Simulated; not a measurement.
# ScBi2: one candidate structure, part 2 of 3

Where does ScBi2 go from the start given, AlB2 type (P6/mmm, No. 191)?

DFT PBE, scalar-relativistic, plane waves, PAW.

## (4) Coarse relaxation

Contents of input.yaml:

```yaml
crystal:
  lattice:
    - [5.470842913, 0.0, 0.0]
    - [-2.7354214565, 4.7378889427, 0.0]
    - [0.0, 0.0, 3.3868054495]
  atoms:
    - { symbol: Sc, position: [0.0, 0.0, 0.0] }
    - { symbol: Bi, position: [0.3333333333, 0.6666666667, 0.5] }
    - { symbol: Bi, position: [0.6666666667, 0.3333333333, 0.5] }
basis:
  ecutwfc: 420
kpoints:
  mp_grid: { grid: [6, 6, 6] }
hamiltonian:
  xc: pbe
scf:
  occupations: { method: gaussian, width: 0.1 }
  lower_state_search: "off"
output:
  forces: true
  stress: true
  eigenvalues: true
relax:
  adjacent_minimum: "off"
  f_tol: 0.04
  max_steps: 70
  cell: { stress_tol: 0.4 }
```

Started as:

```sh
$ dft run input.yaml --threads 1 --pin off --max-ram 2560MiB --backend cpu --events-out ev --progress --plain --runs-dir out
```

The log of the run:

```text
Warning: RAYON_NUM_THREADS=1 ignored (pool sized by the plan → 1); use --threads N
Engine: dft, aarch64-unknown-linux-gnu
Pseudopotentials: kind: paw
Pseudopotential: Sc, paw, valence charge 11, recommended cutoff 420 eV (normal), Sc.paw
Pseudopotential: Bi, paw, valence charge 15, recommended cutoff 420 eV (normal), Bi.paw
Functional definition: PBE
  parameter kappa = 0.804
  parameter beta = 0.06672455060314922
  exchange = pbe_x(kappa = kappa, mu = beta*pi^2/3)
  correlation = pbe_c(beta = beta)
Crystal: 3 atoms, lattice volume = 87.787 Å³
Basis set: ecut = 420 eV, 1721 PW (Γ), exchange–correlation on 80×80×48 points (8 copies of the dense FFT grid, shifted against one another)
Bands: 25, of which v1, the nominal top of the filled ones, is band 21 counted from 1 (20 counted from 0)
Symmetry: 24 space group operations
Space group: P6/mmm (ITA 191), of the structure as read, at distance tolerance 4.4e-5 Å
k-points: 28 of 216
Non-local potential: Sc, projectors of the file, l = 0: 3, l = 1: 2, l = 2: 3, l = 3: 1
Non-local potential: Bi, projectors of the file, l = 0: 2, l = 1: 2, l = 2: 2, l = 3: 2
PAW form: soft (Blöchl's): semilocal exchange-correlation on the pseudo side does not see the compensation charge
PAW one-centre angular grid: Sc, 590 points (default); XC on 64 Gauss nodes
PAW one-centre angular grid: Bi, 590 points (default); XC on 64 Gauss nodes
Initial density: superposition of atomic densities (neutral atoms: chi_scale 0, normalization atom), corrected by the library's trained network
Initial wavefunctions: pseudopotential atomic-orbital guess
Functional: x = pbe(κ = 0.804, μ = 0.2195149727645171), c = pbe(β = 0.06672455060314922)
SCF iter   1: F=—  HF=-26929.070606 eV  |F-HF|=—  |Δ(HF+E_count)|=         —  Δρ=4.27e-3  dr2=2.65e-2  ethr=1.77e-3  ⟨swp⟩=5.6  Hψ=2989  notcnv=0
preconditioner: auto → Kerker (q_TF=auto, 2.403 Å⁻¹)  [metal: Δε(μ)=0.038 eV  Ē_g=6.147 eV  σ=0.100 eV  W_gap=0.21  n_scr=26 (ndim 8)  ℏωp=14.3 eV  f_vac=0.000  D(μ)=3.42/eV (n_scr^D=32)]
SCF iter   2: F=—  HF=-26929.067272 eV  |F-HF|=—  |Δ(HF+E_count)|=   3.33e-3  Δρ=1.97e-3  dr2=5.64e-3  ethr=6.47e-5  ⟨swp⟩=1.2  Hψ=935  notcnv=0
SCF iter   3: F=—  HF=-26929.066279 eV  |F-HF|=—  |Δ(HF+E_count)|=   9.93e-4  Δρ=8.19e-4  dr2=1.60e-3  ethr=1.37e-5  ⟨swp⟩=2.3  Hψ=1227  notcnv=0
SCF iter   4: F=—  HF=-26929.066063 eV  |F-HF|=—  |Δ(HF+E_count)|=   2.16e-4  Δρ=2.75e-4  dr2=8.38e-5  ethr=3.90e-6  ⟨swp⟩=2.0  Hψ=761  notcnv=0
SCF iter   5: F=—  HF=-26929.066032 eV  |F-HF|=—  |Δ(HF+E_count)|=   3.03e-5  Δρ=7.14e-5  dr2=5.88e-6  ethr=2.04e-7  ⟨swp⟩=2.0  Hψ=1262  notcnv=0
SCF iter   6: F=—  HF=-26929.066033 eV  |F-HF|=—  |Δ(HF+E_count)|=   2.42e-7  Δρ=2.38e-5  dr2=7.08e-7  ethr=1.44e-8  ⟨swp⟩=2.1  Hψ=1057  notcnv=0
SCF iter   7: F=-26929.066032 eV  HF=-26929.066033 eV  |F-HF|=9.11e-9  |Δ(HF+E_count)|=   5.39e-8  Δρ=4.91e-6  dr2=3.12e-8  ethr=2.44e-10  ⟨swp⟩=7.0  Hψ=3197  notcnv=0
SCF 1 converged in 7 iterations: F = -26929.066032 eV  dr2 = 3.12e-8
relax step   1: F+E_penalty+E_count = -26929.06603250 eV  Δ(F+E_penalty+E_count) = +0.000e0 eV  max|allowed force component| = 1.665e-16 eV/Å  Δτ_max = 0.0000 Å  P = -0.250 GPa  Ω = 87.787 Å³  (7 SCF iters, dr2 threshold 1.00e-7 eV, accepted)
Crystal: 3 atoms, lattice volume = 87.051 Å³
Basis set: ecut = 420 eV, 1697 PW (Γ), exchange–correlation on 80×80×48 points (8 copies of the dense FFT grid, shifted against one another)
Initial density: handed on by an earlier stage of this run
Initial wavefunctions: those handed on with the density
iter 1 solved again at ethr=1.97e-4 eV; its pass at ethr=3.10e-3 eV (dr2=8.08e-2 eV) is discarded
SCF iter   1: F=—  HF=-26929.104639 eV  |F-HF|=—  |Δ(HF+E_count)|=         —  Δρ=5.60e-3  dr2=8.07e-2  ethr=1.97e-4  ⟨swp⟩=1.0  Hψ=3768  notcnv=0
preconditioner: auto → Kerker (q_TF=auto, 2.407 Å⁻¹)  [metal: Δε(μ)=0.040 eV  Ē_g=6.176 eV  σ=0.100 eV  W_gap=0.22  n_scr=26 (ndim 8)  ℏωp=14.3 eV  f_vac=0.000  D(μ)=3.50/eV (n_scr^D=32)]
SCF iter   2: F=—  HF=-26929.096949 eV  |F-HF|=—  |Δ(HF+E_count)|=   7.69e-3  Δρ=2.41e-3  dr2=1.89e-2  ethr=1.97e-4  ⟨swp⟩=1.5  Hψ=719  notcnv=0
SCF iter   3: F=—  HF=-26929.094324 eV  |F-HF|=—  |Δ(HF+E_count)|=   2.63e-3  Δρ=4.30e-4  dr2=3.71e-4  ethr=4.62e-5  ⟨swp⟩=1.9  Hψ=747  notcnv=0
SCF iter   4: F=—  HF=-26929.094255 eV  |F-HF|=—  |Δ(HF+E_count)|=   6.89e-5  Δρ=1.26e-4  dr2=2.04e-5  ethr=9.04e-7  ⟨swp⟩=2.0  Hψ=821  notcnv=0
SCF iter   5: F=—  HF=-26929.094222 eV  |F-HF|=—  |Δ(HF+E_count)|=   3.32e-5  Δρ=2.98e-5  dr2=8.29e-7  ethr=4.98e-8  ⟨swp⟩=2.0  Hψ=924  notcnv=0
SCF iter   6: F=-26929.094222 eV  HF=-26929.094222 eV  |F-HF|=4.18e-8  |Δ(HF+E_count)|=   2.92e-7  Δρ=6.31e-6  dr2=7.47e-8  ethr=7.32e-10  ⟨swp⟩=6.8  Hψ=3154  notcnv=0
SCF 2 converged in 6 iterations: F = -26929.094222 eV  dr2 = 7.47e-8
relax step   2: F+E_penalty+E_count = -26929.09422222 eV  Δ(F+E_penalty+E_count) = -2.819e-2 eV  max|allowed force component| = 2.868e-16 eV/Å  Δτ_max = 0.0000 Å  P = -0.020 GPa  Ω = 87.051 Å³  energy of the carried Pulay correction = +1.341e-4 eV  (6 SCF iters, dr2 threshold 3.00e-7 eV, accepted)
Crystal: 3 atoms, lattice volume = 85.697 Å³
Basis set: ecut = 420 eV, 1667 PW (Γ), exchange–correlation on 80×80×48 points (8 copies of the dense FFT grid, shifted against one another)
iter 1 solved again at ethr=4.51e-4 eV; its pass at ethr=3.10e-3 eV (dr2=1.85e-1 eV) is discarded
SCF iter   1: F=—  HF=-26929.161798 eV  |F-HF|=—  |Δ(HF+E_count)|=         —  Δρ=8.82e-3  dr2=1.86e-1  ethr=4.51e-4  ⟨swp⟩=1.0  Hψ=4246  notcnv=0
preconditioner: auto → Kerker (q_TF=auto, 2.413 Å⁻¹)  [metal: Δε(μ)=0.048 eV  Ē_g=17.111 eV  σ=0.100 eV  W_gap=0.26  n_scr=26 (ndim 8)  ℏωp=23.0 eV  f_vac=0.000  D(μ)=3.03/eV (n_scr^D=26)]
SCF iter   2: F=—  HF=-26929.138829 eV  |F-HF|=—  |Δ(HF+E_count)|=   2.30e-2  Δρ=3.33e-3  dr2=1.61e-2  ethr=4.51e-4  ⟨swp⟩=2.1  Hψ=877  notcnv=0
SCF iter   3: F=—  HF=-26929.135627 eV  |F-HF|=—  |Δ(HF+E_count)|=   3.20e-3  Δρ=1.65e-3  dr2=6.26e-3  ethr=3.91e-5  ⟨swp⟩=2.0  Hψ=1248  notcnv=0  defer=1
SCF iter   4: F=—  HF=-26929.134311 eV  |F-HF|=—  |Δ(HF+E_count)|=   1.32e-3  Δρ=4.16e-4  dr2=1.88e-4  ethr=1.53e-5  ⟨swp⟩=2.0  Hψ=781  notcnv=0  defer=1
SCF iter   5: F=—  HF=-26929.134294 eV  |F-HF|=—  |Δ(HF+E_count)|=   1.70e-5  Δρ=1.36e-4  dr2=3.25e-5  ethr=4.60e-7  ⟨swp⟩=2.0  Hψ=1047  notcnv=0  defer=1
SCF iter   6: F=—  HF=-26929.134292 eV  |F-HF|=—  |Δ(HF+E_count)|=   2.03e-6  Δρ=3.85e-5  dr2=2.47e-6  ethr=7.93e-8  ⟨swp⟩=2.0  Hψ=826  notcnv=0  defer=1
SCF iter   7: F=-26929.134291 eV  HF=-26929.134292 eV  |F-HF|=1.29e-7  |Δ(HF+E_count)|=   9.47e-8  Δρ=1.03e-5  dr2=1.76e-7  ethr=7.32e-10  ⟨swp⟩=6.4  Hψ=2960  notcnv=0
SCF 3 converged in 7 iterations: F = -26929.134291 eV  dr2 = 1.76e-7
relax step   3: F+E_penalty+E_count = -26929.13429150 eV  Δ(F+E_penalty+E_count) = -4.007e-2 eV  max|allowed force component| = 3.855e-16 eV/Å  Δτ_max = 0.0000 Å  P = +0.838 GPa  Ω = 85.697 Å³  energy of the carried Pulay correction = +3.819e-4 eV  (7 SCF iters, dr2 threshold 3.00e-7 eV, accepted)
Crystal: 3 atoms, lattice volume = 87.861 Å³
Basis set: ecut = 420 eV, 1751 PW (Γ), exchange–correlation on 80×80×48 points (8 copies of the dense FFT grid, shifted against one another)
iter 1 solved again at ethr=9.15e-5 eV; its pass at ethr=3.10e-3 eV (dr2=3.75e-2 eV) is discarded
SCF iter   1: F=—  HF=-26929.140440 eV  |F-HF|=—  |Δ(HF+E_count)|=         —  Δρ=3.44e-3  dr2=3.77e-2  ethr=9.15e-5  ⟨swp⟩=1.1  Hψ=3766  notcnv=0
preconditioner: auto → Kerker (q_TF=auto, 2.403 Å⁻¹)  [metal: Δε(μ)=0.051 eV  Ē_g=6.348 eV  σ=0.100 eV  W_gap=0.28  n_scr=26 (ndim 8)  ℏωp=14.3 eV  f_vac=0.000  D(μ)=2.24/eV (n_scr^D=8)]
SCF iter   2: F=—  HF=-26929.135987 eV  |F-HF|=—  |Δ(HF+E_count)|=   4.45e-3  Δρ=1.13e-3  dr2=1.54e-3  ethr=9.15e-5  ⟨swp⟩=2.0  Hψ=865  notcnv=0
SCF iter   3: F=—  HF=-26929.135675 eV  |F-HF|=—  |Δ(HF+E_count)|=   3.13e-4  Δρ=5.55e-4  dr2=8.07e-4  ethr=3.76e-6  ⟨swp⟩=2.5  Hψ=1137  notcnv=0
SCF iter   4: F=—  HF=-26929.135484 eV  |F-HF|=—  |Δ(HF+E_count)|=   1.91e-4  Δρ=1.25e-4  dr2=2.14e-5  ethr=1.97e-6  ⟨swp⟩=2.0  Hψ=1193  notcnv=0
SCF iter   5: F=—  HF=-26929.135490 eV  |F-HF|=—  |Δ(HF+E_count)|=   5.74e-6  Δρ=3.41e-5  dr2=1.50e-6  ethr=5.21e-8  ⟨swp⟩=2.0  Hψ=830  notcnv=0
SCF iter   6: F=-26929.135490 eV  HF=-26929.135490 eV  |F-HF|=4.92e-8  |Δ(HF+E_count)|=   6.58e-8  Δρ=7.77e-6  dr2=1.05e-7  ethr=7.32e-10  ⟨swp⟩=6.4  Hψ=3183  notcnv=0
SCF 4 converged in 6 iterations: F = -26929.135490 eV  dr2 = 1.05e-7
relax step   4: F+E_penalty+E_count = -26929.13548952 eV  Δ(F+E_penalty+E_count) = -1.198e-3 eV  max|allowed force component| = 5.551e-17 eV/Å  Δτ_max = 0.0000 Å  P = -0.604 GPa  Ω = 87.861 Å³  energy of the carried Pulay correction = -3.680e-5 eV  (6 SCF iters, dr2 threshold 3.00e-7 eV, accepted)
Crystal: 3 atoms, lattice volume = 86.924 Å³
Basis set: ecut = 420 eV, 1715 PW (Γ), exchange–correlation on 80×80×48 points (8 copies of the dense FFT grid, shifted against one another)
iter 1 solved again at ethr=1.35e-5 eV; its pass at ethr=3.10e-3 eV (dr2=5.52e-3 eV) is discarded
SCF iter   1: F=—  HF=-26929.138382 eV  |F-HF|=—  |Δ(HF+E_count)|=         —  Δρ=1.35e-3  dr2=5.75e-3  ethr=1.35e-5  ⟨swp⟩=1.9  Hψ=3589  notcnv=0
preconditioner: auto → Kerker (q_TF=auto, 2.407 Å⁻¹)  [metal: Δε(μ)=0.007 eV  Ē_g=6.333 eV  σ=0.100 eV  W_gap=0.04  n_scr=26 (ndim 8)  ℏωp=14.4 eV  f_vac=0.000  D(μ)=2.49/eV (n_scr^D=14)]
SCF iter   2: F=—  HF=-26929.137679 eV  |F-HF|=—  |Δ(HF+E_count)|=   7.03e-4  Δρ=4.28e-4  dr2=2.35e-4  ethr=1.35e-5  ⟨swp⟩=1.9  Hψ=758  notcnv=0
SCF iter   3: F=—  HF=-26929.137631 eV  |F-HF|=—  |Δ(HF+E_count)|=   4.85e-5  Δρ=2.14e-4  dr2=1.17e-4  ethr=5.73e-7  ⟨swp⟩=2.4  Hψ=972  notcnv=0
SCF iter   4: F=—  HF=-26929.137603 eV  |F-HF|=—  |Δ(HF+E_count)|=   2.82e-5  Δρ=4.77e-5  dr2=2.91e-6  ethr=2.86e-7  ⟨swp⟩=2.0  Hψ=1207  notcnv=0
SCF iter   5: F=-26929.137602 eV  HF=-26929.137602 eV  |F-HF|=9.12e-8  |Δ(HF+E_count)|=   3.27e-7  Δρ=1.24e-5  dr2=2.35e-7  ethr=7.32e-10  ⟨swp⟩=6.8  Hψ=3309  notcnv=0
SCF 5 converged in 5 iterations: F = -26929.137602 eV  dr2 = 2.35e-7
relax step   5: F+E_penalty+E_count = -26929.13760231 eV  Δ(F+E_penalty+E_count) = -2.113e-3 eV  max|allowed force component| = 8.327e-17 eV/Å  Δτ_max = 0.0000 Å  P = -0.020 GPa  Ω = 86.924 Å³  energy of the carried Pulay correction = +1.436e-4 eV  (5 SCF iters, dr2 threshold 3.00e-7 eV, accepted)
Initial wavefunctions: pseudopotential atomic-orbital guess (no wavefunctions were taken with the density)
iter 1 solved again at ethr=3.69e-8 eV; its pass at ethr=3.10e-3 eV (dr2=1.51e-5 eV) is discarded
SCF iter   1: F=—  HF=-26929.137179 eV  |F-HF|=—  |Δ(HF+E_count)|=         —  Δρ=2.73e-4  dr2=2.23e-6  ethr=3.69e-8  ⟨swp⟩=4.0  Hψ=5126  notcnv=0
preconditioner: auto → Kerker (q_TF=auto, 2.407 Å⁻¹)  [metal: Δε(μ)=0.080 eV  Ē_g=6.331 eV  σ=0.100 eV  W_gap=0.38  n_scr=26 (ndim 8)  ℏωp=14.4 eV  f_vac=0.000  D(μ)=2.41/eV (n_scr^D=14)]
SCF iter   2: F=—  HF=-26929.137396 eV  |F-HF|=—  |Δ(HF+E_count)|=   2.18e-4  Δρ=1.39e-4  dr2=6.00e-7  ethr=5.44e-9  ⟨swp⟩=1.2  Hψ=707  notcnv=0
SCF iter   3: F=—  HF=-26929.137479 eV  |F-HF|=—  |Δ(HF+E_count)|=   8.26e-5  Δρ=8.96e-6  dr2=1.09e-7  ethr=1.46e-9  ⟨swp⟩=2.5  Hψ=1052  notcnv=0
SCF iter   4: F=—  HF=-26929.137479 eV  |F-HF|=—  |Δ(HF+E_count)|=   2.46e-8  Δρ=3.38e-6  dr2=8.64e-9  ethr=2.66e-10  ⟨swp⟩=2.0  Hψ=989  notcnv=0
SCF iter   5: F=-26929.137479 eV  HF=-26929.137479 eV  |F-HF|=3.49e-10  |Δ(HF+E_count)|=   2.61e-8  Δρ=8.58e-7  dr2=6.10e-10  ethr=4.68e-12  ⟨swp⟩=5.6  Hψ=2866  notcnv=0
SCF 6 converged in 5 iterations: F = -26929.137479 eV  dr2 = 6.10e-10
relax step   6: F+E_penalty+E_count = -26929.13747890 eV  Δ(F+E_penalty+E_count) = +1.234e-4 eV  max|allowed force component| = 1.141e-16 eV/Å  Δτ_max = 0.0000 Å  P = -0.024 GPa  Ω = 86.924 Å³  stress off target by 4.87e-2 GPa  SCF on the basis re-selected at this cell (its energy is not comparable with the rows above)  (5 SCF iters)
basis re-selected at this cell: Δ(F+E_penalty+E_count) = +1.234e-4 eV, ΔP = -0.003 GPa vs the last step (what re-selecting the basis moved, of the pressure what is left beyond the Pulay correction that the steps carried, after the strain that the cell walked since its last selection, with what the two solves' SCF thresholds leave and, on support functions, any second-order correction that the steps lacked; it is no measure of the basis error at this ecutwfc). This SCF's stress stands 4.87e-2 GPa from its target on what of the cell is left free (relax.cell.stress_tol is 4.00e-1 GPa) and its largest allowed force component is 1.14e-16 eV/Å (relax.f_tol is 4.00e-2 eV/Å): within both
SCF converged after 5 iterations
Free energy (F): -26929.137479 eV
Harris-Foulkes:  -26929.137479 eV  (|F-HF|=3.49e-10)
Internal energy: -26929.125437 eV  (E = F + TS)
E sigma→0 (E₀):  -26929.131458 eV
Entropy (-TS):   -0.012042 eV (-4.014 meV/atom)
Fermi energy:    11.394391 eV
--- Per-component energies (eV) ---
  E_band       = -331.351313
  E_kinetic    = 865.714701
  E_local      = -3694.825398  (includes V_loc(G=0)·N_el)
  E_nonlocal   = 1203.278369
  E_hartree    = 1200.582103
  E_xc         = -407.048148
  E_vxc        = -417.955890  (∫ρ·V_xc dr)
  E_paw        = -22282.242778  (= ΣΔE_a)
  E_vpaw       = -688.726927  (= ΣTr[D̂ρ^β])
  E_aug_tail   = -0.000865  (compensation charges beyond the density's cutoff)
  E_ewald      = -3814.583421
  E_smearing   = -0.012042  (= −TS)
  E_closure    = -0.000000  (closes the sum)
  Σ components = -26929.137479   (vs F -26929.137479, Δ=0.00e0)
--- Forces (eV/Å), atoms counted from 1 ---
  atom   1  Sc     0.00000000    -0.00000000     0.00000000
  atom   2  Bi    -0.00000000     0.00000000     0.00000000
  atom   3  Bi     0.00000000     0.00000000     0.00000000
  max |Σ_I F_I| component: 1.02e-16 eV/Å
--- Stress (GPa, compression-positive) ---
       -0.011166       0.000000       0.000000
        0.000000      -0.011166       0.000000
        0.000000       0.000000      -0.048750
  P = ⅓ Tr σ = -0.0237 GPa (-0.237 kbar)
--- Band table (eV; the first three rows and the last of 28) ---
  k-point 0: bands = ["-38.9261", "-17.5947", "-17.5947", "-17.3060", "-11.8120", "-11.7075", "-11.5690", "-11.5690", "-11.5070", "-11.5070", "-11.4739", "-11.4739", "-11.4509", "-11.4509", "-1.9048", "1.1252", "7.2384", "7.2384", "9.9597", "9.9597", "10.0849", "12.7501", "13.4795", "13.4795", "13.5663"]
  k-point 1: bands = ["-38.9193", "-17.5874", "-17.5874", "-17.3736", "-11.7237", "-11.6119", "-11.5660", "-11.5660", "-11.5404", "-11.5404", "-11.4810", "-11.4810", "-11.4697", "-11.4697", "-1.5182", "1.4971", "7.6572", "7.6572", "10.1295", "10.1295", "10.7094", "11.1122", "13.3916", "13.3916", "13.5031"]
  k-point 2: bands = ["-38.9057", "-17.5728", "-17.5728", "-17.5067", "-11.6083", "-11.6083", "-11.5581", "-11.5581", "-11.5469", "-11.5374", "-11.5374", "-11.4647", "-11.4647", "-11.4188", "-0.4632", "2.5287", "7.5618", "8.7771", "8.7771", "10.3544", "10.3544", "10.8640", "12.4455", "12.8658", "12.8658"]
  k-point 27: bands = ["-38.8989", "-17.5720", "-17.5657", "-17.5657", "-11.6507", "-11.6245", "-11.6036", "-11.6036", "-11.5569", "-11.5412", "-11.5412", "-11.3876", "-11.3559", "-11.3559", "1.5354", "1.5354", "7.1164", "7.1164", "8.2543", "10.6880", "10.6880", "11.5528", "12.7656", "12.7656", "13.8040"]
--- Relaxed structure (5 steps of the walk, 5 accepted, 1 SCFs on fresh bases) ---
  F+E_penalty+E_count = -26929.13747890 eV   max|allowed force component| = 1.141e-16 eV/Å   (the final SCF, on the basis selected at the relaxed cell)
  cell:  # Å, volume = 86.9238 Å³
    - [5.6270369236879665, -2.5287952300986843e-33, 3.592411235252367e-18]
    - [-2.8135184618439832, 4.873156923946817, -1.7962056176261834e-18]
    - [2.223934801633422e-18, -2.446074581830436e-35, 3.1699227156916376]
  atoms:
    - { symbol: Sc, position: [-4.259297292660573e-36, 2.82288455139758e-37, -1.1591269220898192e-69] }
    - { symbol: Bi, position: [0.3333333333333333, 0.6666666666666666, 0.5000000000000001] }
    - { symbol: Bi, position: [0.6666666666666666, 0.3333333333333333, 0.5000000000000001] }
```

It took 25 s on 1 thread of Arm Neoverse V1, shared host; peak memory 0.38 GiB.

Step by step:

```
step  energy from step 1 (eV/cell)  largest force component (eV/Å)  pressure (GPa)  volume (Å³)
   1                        0.0000                          0.0000           -0.25        87.79
   2                       -0.0282                          0.0000           -0.02        87.05
   3                       -0.0683                          0.0000            0.84        85.70
   4                       -0.0695                          0.0000           -0.60        87.86
   5                       -0.0716                          0.0000           -0.02        86.92
   6                       -0.0714                          0.0000           -0.02        86.92
```

Step 1 is the start. Step 6 repeats the geometry before it on a plane-wave basis chosen anew for that cell, so its energy need not be comparable with the rows above.

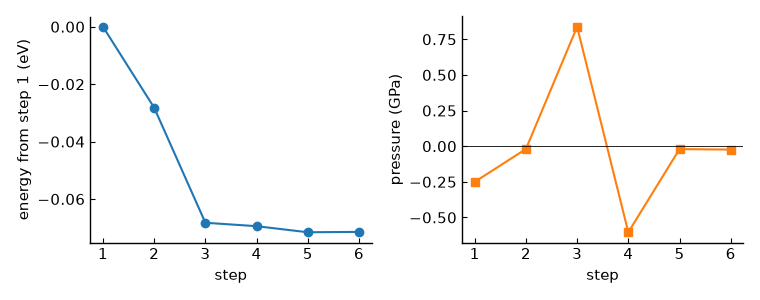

Energy and pressure along the relaxation.

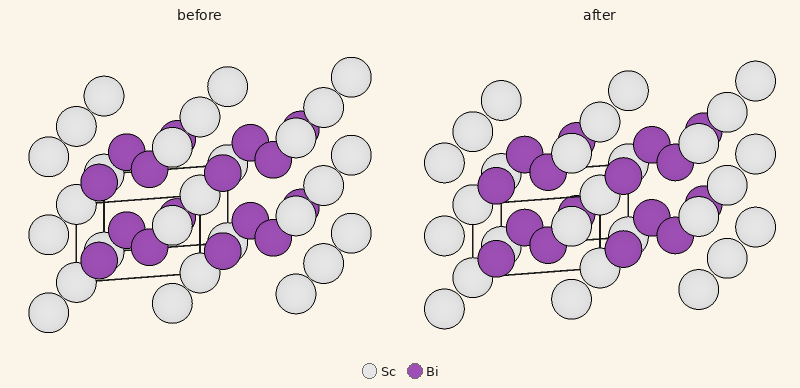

Before and after, at one scale.

|  | before | after | change |
| --- | --- | --- | --- |
| a (Å) | 5.471 | 5.627 | +2.9 % |
| b (Å) | 5.471 | 5.627 | +2.9 % |
| c (Å) | 3.387 | 3.170 | -6.4 % |
| volume (Å³/atom) | 29.26 | 28.97 | -1.0 % |
| shortest distance (Å) | 3.159 | 3.170 | +0.4 % |
| space group (0.01 Å) | P6/mmm | P6/mmm | same |

The run keeps the 24 symmetry operations of the start, so it could not have lowered the symmetry.

(Continued in part 3 of 3.)
